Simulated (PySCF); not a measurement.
# C6H15BOSi: what the fields show

```xyz
24

C    -3.5952    1.3027    0.4317
B    -2.8432    0.2459   -0.4533
C    -1.4607   -0.3698    0.0182
C    -0.9985   -1.5813   -0.7956
C    -0.3740    0.7367   -0.0267
C     0.9134    0.2683    0.5659
C     2.0260    0.0974   -0.1320
O     3.1668   -0.3686    0.4235
Si    4.7043   -0.3982   -0.0965
H    -4.6235    0.9907    0.6129
H    -3.6732    2.2508   -0.1012
H    -3.1341    1.5013    1.3964
H    -3.3087   -0.0639   -1.4840
H    -1.5345   -0.6814    1.0677
H    -0.8553   -1.3058   -1.8382
H    -0.0567   -1.9714   -0.4141
H    -1.7434   -2.3726   -0.7505
H    -0.7306    1.6052    0.5315
H    -0.2135    1.0391   -1.0632
H     0.9100    0.0313    1.6205
H     2.0721    0.3204   -1.1922
H     4.7973   -0.9590   -1.4478
H     5.2827   -1.2552    0.9243
H     5.2608    0.9572   -0.1227
```

Geometry: GFN2-xTB.

Theory: PBE0/pcSseg-1, SCF density, gas phase, non-relativistic (PySCF).

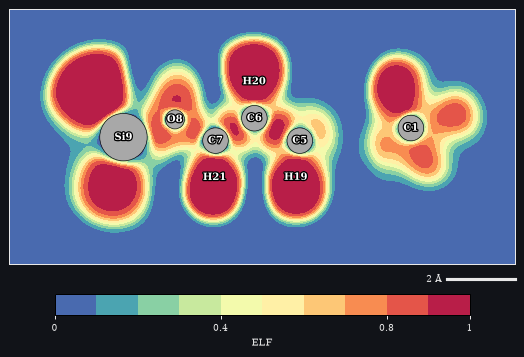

Figure 1. Electron localisation function on the plane of atoms C5, C6 and H20. Grey discs cover the atomic cores.

Interpret the plot.

The section cuts through C, O, Si and H sites.
C–C (1.32 Å): the ELF peaks at about 0.95 between the atoms: a multiple bond.
C–O (1.35 Å): the ELF peaks at about 0.90 between the atoms, as expected for a shared but strongly polarised pair.
Si–O (1.62 Å): the ELF peaks at about 0.85 between the atoms; a short, strongly polar bond.
C–H (1.08 Å): the ELF climbs to about 1 towards the hydrogen, as it does in any bond to H (an ordinary covalent bond to hydrogen).
C–C (1.49 Å): the ELF peaks at about 0.95 between the atoms: a shared electron pair.
The ELF also peaks beside O8, away from the bonds: lone-pair regions.

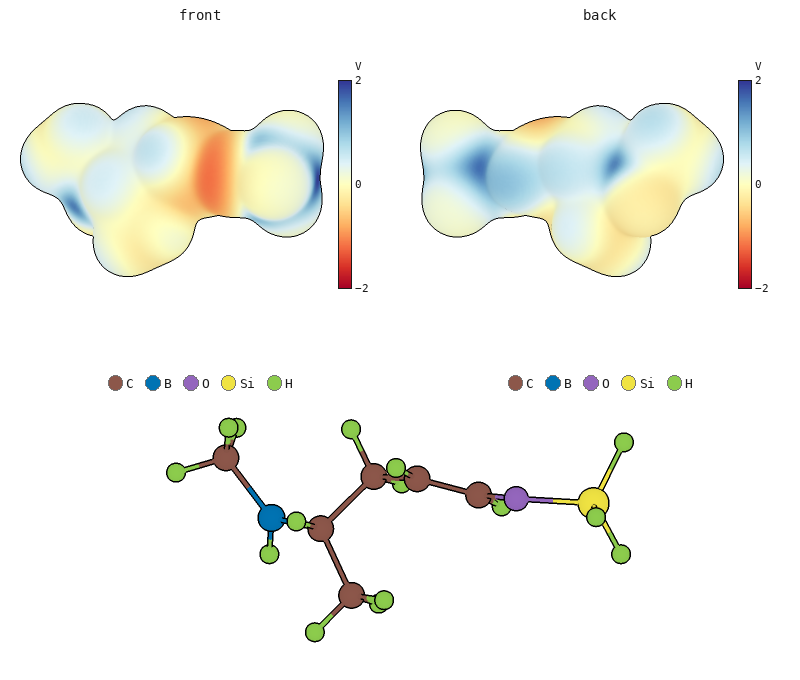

Figure 2. The molecular electrostatic potential painted on the density surface at 0.002 e/bohr³, seen from the front and from behind; the colour scale runs from red (negative) to blue (positive). The bare structure is drawn below in the same view.

Describe the electrostatic potential map.

The most negative region (about −1.1 V) lies over O8, the most positive (about +1.7 V) over Si9. O8 is a likely acceptor of a hydrogen bond.

Timing: the PBE0/pcSseg-1 NMR shielding run behind this (24 atoms in its input) took 79 s on one thread of Arm Neoverse V1, with a peak memory of 1.1 GiB. The host was shared with other jobs.
